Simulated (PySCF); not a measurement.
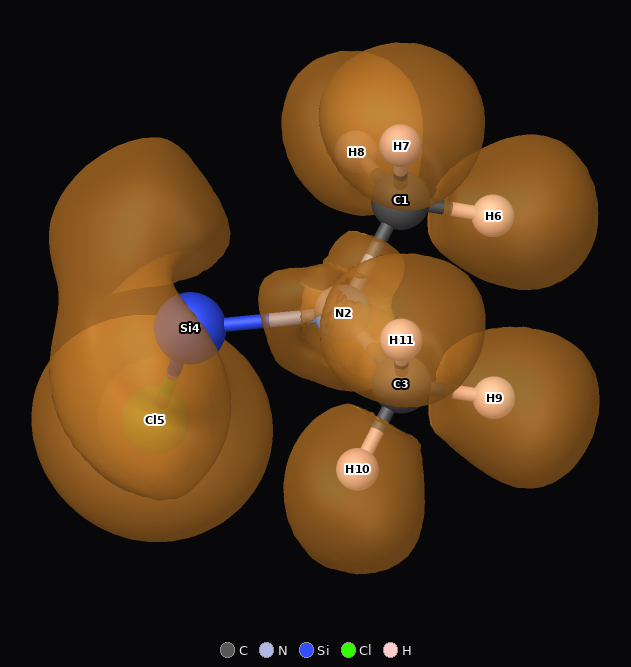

C2H6ClNSi (triplet). Isosurface of the electron localisation function at 0.75 (orange), seen at an oblique angle. Core shells and regions of very low density are left out.

Geometry: GFN2-xTB.

The calculation used PySCF 2.14.0, density-fitted response routines, UKS B3LYP, pcH-1 on C Cl H N Si, non-relativistic, mean-field spin-orbit, GIAO.

```xyz
11

C     0.4206    1.2381    0.0079
N     0.2036   -0.1870   -0.0148
C    -1.1977   -0.5248    0.0140
Si    1.3529   -1.2438   -0.7952
Cl    2.4991   -2.2856    0.5900
H    -0.0410    1.6534    0.9078
H    -0.0221    1.7364   -0.8625
H     1.4872    1.4468    0.0294
H    -1.6481   -0.0941    0.9123
H    -1.3138   -1.6053    0.0421
H    -1.7352   -0.1315   -0.8570
```

Describe the localisation domains.

The ELF exceeds this value in six regions around hydrogen nuclei, one region on Cl in which the atom's valence shell and bonds are merged, one region on N in which the atom's valence shell and bonds are merged and one lobe on Si, pointing away from the bonds (non-bonding electrons).

Values along some short contacts:
C–N (1.44 Å): the ELF peaks at about 0.95 between the atoms; localised, covalent bonding. Si–N (1.75 Å): the ELF peaks at about 0.90 between the atoms: a polar covalent bond.

The PySCF run behind this (11 atoms in its input) needed 54 s on one thread (processor not recorded).
